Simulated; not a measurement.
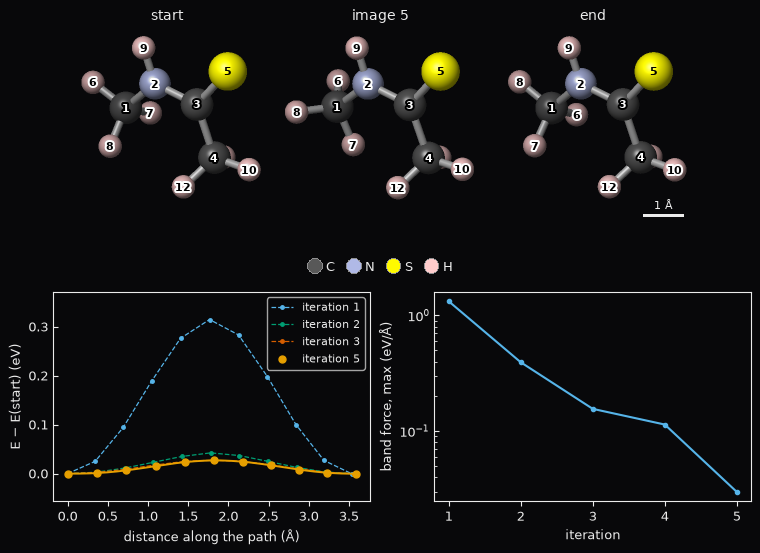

NEB run on C$_{3}$H$_{7}$NS. Images are numbered from 0 (start) to 10 (end). The plot follows the band through its iterations. The picture is a ball-and-stick view, seen from a free direction.

Level of theory: RKS r2SCAN-D4/6-31G. Settings: 9 movable images; climbing image; force threshold 0.05 eV/Å; iteration limit 42; starting path by image-dependent pair potential.

> Judge this run.

The run is converged, with reservations. The band converged in 5 iterations. The largest component of the band force went from 1.3 to 0.03 eV/Å. The climbing image converged on the top of the path. Its vibrational analysis gives one imaginary mode (106i cm⁻¹), as a transition state must have. So low a barrier is close to what the force threshold can resolve. The first iteration put the highest image at 0.315 eV. The barrier is about 0.027 eV in both directions, with image 5 at the top; the ends have the same energy.

Wall-clock times: r2SCAN-D4/6-31G vibrational analysis, 1.9 min; r2SCAN-D4/6-31G path search (12 atoms), 2 min. They ran on one thread of AMD EPYC 9R45 (Zen 5). Each time covers all that its run computed. The hosts were shared, and the program was a development build.
